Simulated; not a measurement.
Consider AlBH$_{6}$.

Input file:

```
crystal:
  lattice:
    - [3.40356954, 0.0, 0.0]
    - [0.0, 3.40356954, 0.0]
    - [0.0, 0.0, 6.79461237]
  atoms:
    - { symbol: Al, position: [0.0, 0.0, 0.0] }
    - { symbol: B, position: [0.0, 0.0, 0.5] }
    - { symbol: H, position: [0.5, 0.5, 0.0] }
    - { symbol: H, position: [0.5, 0.5, 0.5] }
    - { symbol: H, position: [0.5, 0.0, 0.25699113] }
    - { symbol: H, position: [0.5, 0.0, 0.74300887] }
    - { symbol: H, position: [0.0, 0.5, 0.25699113] }
    - { symbol: H, position: [0.0, 0.5, 0.74300887] }
kpoints:
  mp_grid: { grid: [6, 6, 4] }
hamiltonian:
  xc: pbesol
scf:
  occupations: { method: fermi_dirac, width: 0.03 }
relax:
  f_tol: 0.01
  cell: {}
  max_steps: 120
output:
  write_density: true
  write_potential: true
  elf: true
  volumetric_format: npy
```

Run with:

```sh
dft run input.yaml --threads 4 --pin off --max-ram 4608MiB --backend cpu --events-out ev --progress --plain --runs-dir out
```

Below, planes, directions and counts refer to the conventional cell (a = 2.89 Å, b = 2.89 Å, c = 4.64 Å, α = 90.00°, β = 90.00°, γ = 90.00°).

The fields are those of the run's last geometry, not of the input's.

Space group P4/mmm; a cell that goes back to a database of computed crystals (as listed there, or changed since), not necessarily the ambient phase; started from the AlSiNi6-123 prototype, which need not be the ambient phase.

Computed with DFT, PBEsol, plane waves, PAW.

Question: What will maps of the valence pseudo-density and electron localisation function show?

Answer: Al–H (2.05 Å): ρ at the midpoint is about 0.24 e/Å³; the ELF climbs to about 1 towards the hydrogen.
Al–B (2.32 Å): the density is about 0.34 e/Å³ at the midpoint; the ELF peaks at about 0.75 in the valence shell of B, 0.8 Å from its nucleus, and is about 0.65 at the midpoint.

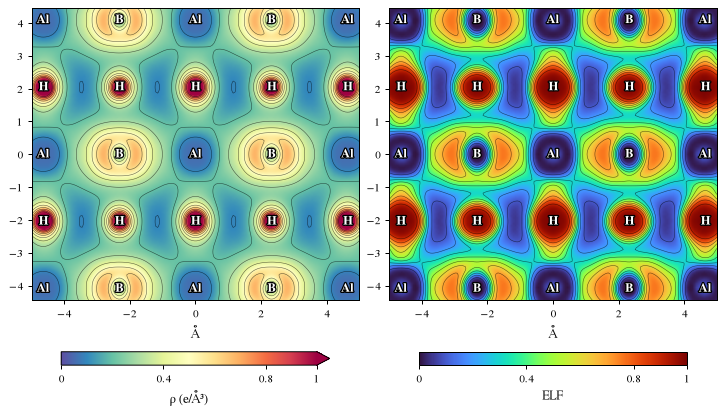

Computed valence pseudo-density and electron localisation function on the (110) plane of the conventional cell, in this order. 

Core electrons are frozen (PAW), and the valence fields are smoothed inside the atomic spheres.

Cost: the PBEsol relaxation behind this (8 atoms in its input) took 8.5 s (wall time) on 4 threads of Arm Neoverse V1, with a peak memory of 0.36 GiB. The host was shared, so the time is rough. The program was a development build.
